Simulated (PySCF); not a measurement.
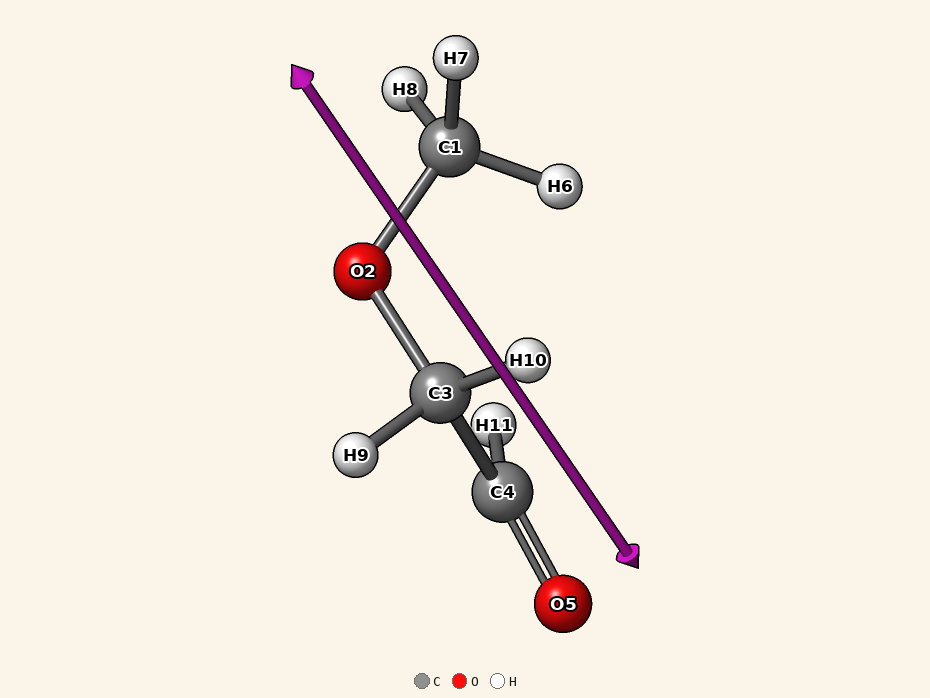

The double arrow shows the direction of the transition dipole to excited singlet state 4 (its length means nothing). Geometry: a frame of a GFN2-xTB molecular-dynamics simulation, not a minimum. Level of theory: TDDFT PBE0/def2-SVPD, vertical, gas phase, core orbitals frozen in the response (PySCF 2.14.0).

### Give its energy, strength and character.

7.31 eV (170 nm), oscillator strength 0.022, mainly HOMO−2 → LUMO (weight 0.97); transition dipole 0.88 D.

Timing: the TDDFT PBE0/def2-SVPD run behind this (11 atoms in its input) took 10 s of wall time on one thread of Intel Xeon Platinum 8375C, with a peak memory of 0.64 GiB. The host was shared, so the time is rough.
